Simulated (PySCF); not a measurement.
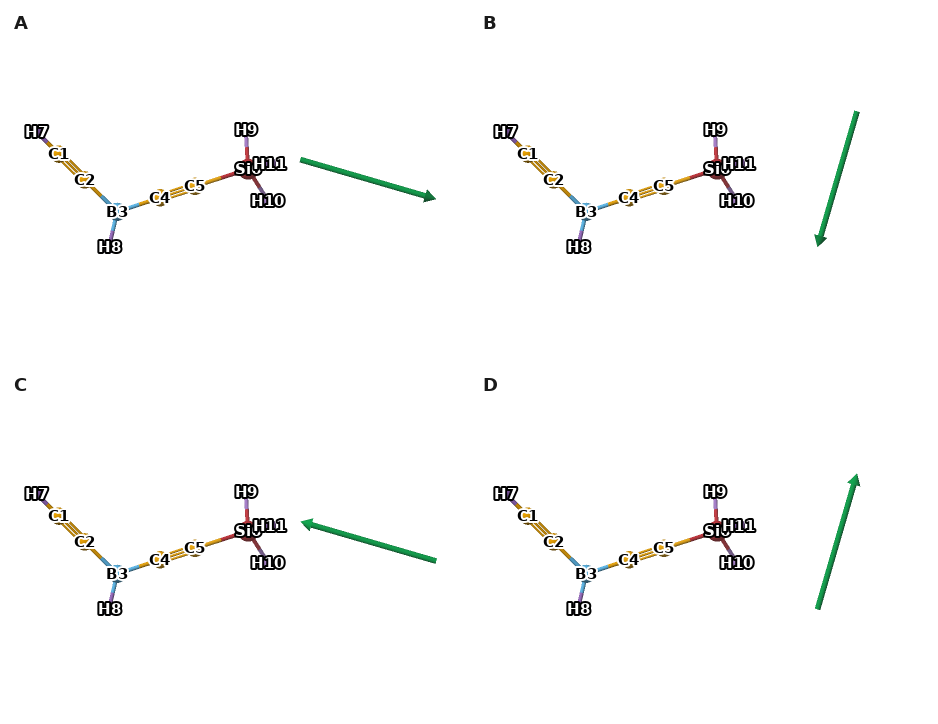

The same molecule four times, each with an arrow. The geometry was computed by an optimisation with GFN2-xTB. No frequency run is at hand to confirm it as a minimum. Method: B3LYP/pcJ-1, gas phase (PySCF 2.14.0).

**Which arrow points along the dipole moment, from the negative to the positive end?**

D. The dipole moment is 1.00 D; it points from the side of H8 to the side of H9 (the outermost atoms at the two ends).

The geometry is semi-empirical. Around B, Si such bond lengths and angles can be off by a tenth of an ångström or more and by several degrees, and values that hang on the shape move with them.

Cost: the B3LYP/pcJ-1 indirect spin-spin coupling run behind this (11 atoms in its input) took 53 s (wall time) on one thread of Arm Neoverse N1, with a peak memory of 0.82 GiB. The host was shared with other jobs, which can slow a run.
